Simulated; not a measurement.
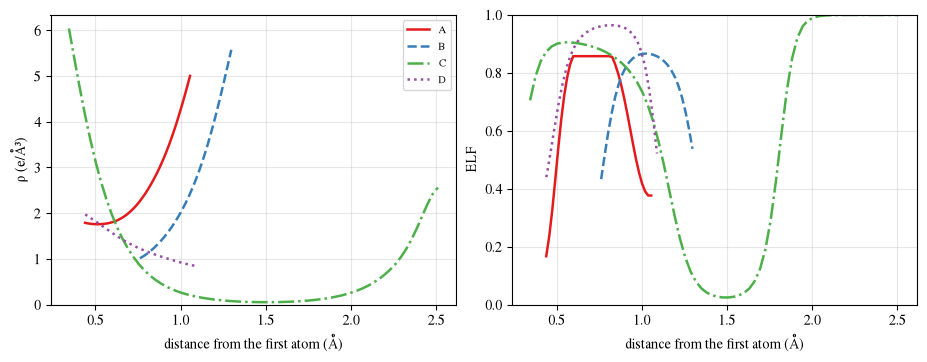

Figure. C₂H₈OSi···H₂. Total electron density and ELF along straight lines between neighbouring atoms. The curves leave out the atomic cores.

The product side of a reaction path; geometry: PBE0-D4/def2-TZVP.

Theory: RKS PBE0-D4/def2-TZVPP.

```xyz
14

Si   -0.4651   -0.8179   -0.6797
H     0.2768    2.5231    2.2193
H    -0.2099   -2.2511   -0.3485
H    -0.3584   -0.6776   -2.1621
C    -2.1256   -0.2659   -0.0649
H     0.3051    1.9670    1.7197
O     0.6682    0.1296    0.0497
C     2.0475   -0.0150   -0.1872
H    -2.1929   -0.3760    1.0195
H    -2.3022    0.7823   -0.3155
H    -2.9189   -0.8649   -0.5197
H     2.2942    0.1541   -1.2421
H     2.5792    0.7249    0.4142
H     2.4021   -1.0126    0.0976
```

**Which curve belongs to which contact (C–O, C–Si, O–H and Si–O)? The first atom named is at distance zero.**

Curve A: C–O (1.41 Å): the density is about 2 e/Å³ at the midpoint, with its minimum of 1.8 e/Å³ about 0.5 Å from C; the ELF peaks at about 0.85 between the atoms (a shared but strongly polarised pair). Curve B: Si–O (1.65 Å): ρ is about 1.2 e/Å³ halfway; the ELF peaks at about 0.85 between the atoms: a polar covalent bond. Curve C: O7···H6 (2.51 Å): the density falls to about 0.05 e/Å³ on the way; the ELF dips to about 0 between them; a non-bonded, intermolecular contact. Curve D: C–Si (1.85 Å): ρ at the midpoint is about 1 e/Å³; the ELF peaks at about 0.95 between the atoms, as expected for localised, covalent bonding.

Cost: the PBE0-D4/def2-TZVPP run behind this (14 atoms in its input) needed 0.85 s of wall time on 8 threads of AMD EPYC 9R45. The command was `dft run in.yaml --threads 8 --pin off --events-out ev --progress --plain --max-ram 19148MiB`. The host was shared with other jobs. The program was a development build.
